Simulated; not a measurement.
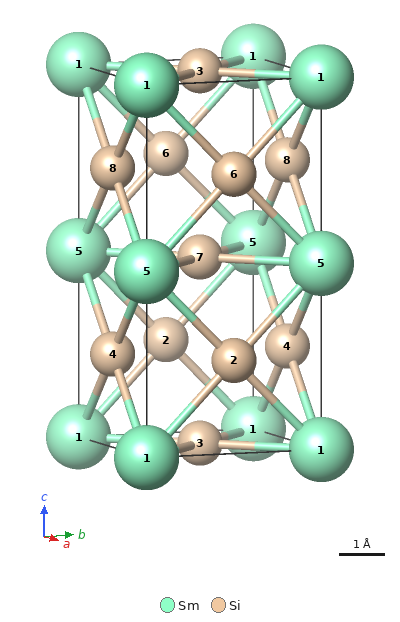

The structure (ball-and-stick view of the cell of the calculation, seen slightly off an axis; atoms are numbered from 1 in the order of the input). An atom can appear more than once, as a periodic image.

Run report: SmSi3, single-point calculation (part 1 of 3)

- system: SmSi3 (Pm-3m, 8 atoms in the cell)
- method: DFT PBE+U, scalar-relativistic, plane waves, PAW, Ueff = 6 eV on Sm f

The structure was built on a prototype by a generator; it need not be a known phase. The run did not end well. It belongs to a series of runs on one base structure; here: antiferromagnetic, doubled cell, propagation vector (0, 0, 1/2). Figures and captions count atoms from 1; the log counts them from 0 in places.

## The program's output
```
checkpoint.read: the saved state is not known to keep all of this run's symmetry; the run is made under 4 of its 16 symmetry operations, on 78 k-points of its mesh in the place of 45
Sm: projections on atomic orbitals take those of the free atom [Kr 4d10] 4f6 5s2 5p6 5d0 6s2, of charge +0.00 (hamiltonian.pseudopotentials.projection_atoms); the dataset's partial waves leave at most 1.0e-3 of an orbital's norm unspanned inside its sphere
Si: projections on atomic orbitals take those of the free atom [Ne] 3s2 3p2, of charge +0.00 (hamiltonian.pseudopotentials.projection_atoms); the dataset's partial waves leave at most 6.1e-8 of an orbital's norm unspanned inside its sphere
band count auto-derived: 42 (N_el = 56.0; filled up to band 28; 41 by the electrons, moments and atoms)
Engine: dft, aarch64-unknown-linux-gnu
Pseudopotentials: kind: paw
Pseudopotential: Sm, paw, valence charge 16, recommended cutoff 420 eV (normal), Sm.paw
Pseudopotential: Si, paw, valence charge 4, recommended cutoff 420 eV (normal), Si.paw
Functional definition: PBE
  parameter kappa = 0.804
  parameter beta = 0.06672455060314922
  exchange = pbe_x(kappa = kappa, mu = beta*pi^2/3)
  correlation = pbe_c(beta = beta)
Crystal: 8 atoms, lattice volume = 150.850 Å³
Basis set: ecut = 420 eV, 2881 PW (Γ), exchange–correlation on 60×60×120 points (8 copies of the dense FFT grid, shifted against one another)
Bands: 42, of which v1, the nominal top of the filled ones, is band 28 counted from 1 (27 counted from 0)
Symmetry: 4 space group operations
k-points: 78 of 256
Non-local potential: Sm, projectors of the file, l = 0: 3, l = 1: 2, l = 2: 2, l = 3: 3
Non-local potential: Si, projectors of the file, l = 0: 2, l = 1: 2, l = 2: 2
PAW form: soft (Blöchl's): semilocal exchange-correlation on the pseudo side does not see the compensation charge
PAW one-centre angular grid: Sm, 590 points (default); XC on 64 Gauss nodes
PAW one-centre angular grid: Si, 110 points (default); XC on 64 Gauss nodes
Initial density: read from a saved state, or passed on in memory by an earlier SCF of this step, an earlier step, the calling program or the single point that the run made first
Starting moments: Σ|m| = 10 μB on 2 of 8 sites; this step starts from the density that it was given
Initial wavefunctions: pseudopotential atomic-orbital guess
Functional: x = pbe(κ = 0.804, μ = 0.2195149727645171), c = pbe(β = 0.06672455060314922)
iter 1 solved again at ethr=1.89e-5 eV; its pass at ethr=3.10e-3 eV (dr2=1.06e-2 eV) is discarded
```

Timing: the PBE+U single point behind this (8 atoms in its input) was stopped at its time limit after 5.5 min of wall time on 2 threads of Arm Neoverse V2, with a peak memory of 1.1 GiB. Command: `dft run input.yaml --threads 2 --pin off --max-ram 2662MiB --backend cpu --events-out ev --progress --plain --runs-dir out`. The host was shared, so the time is rough. The program was a development build.
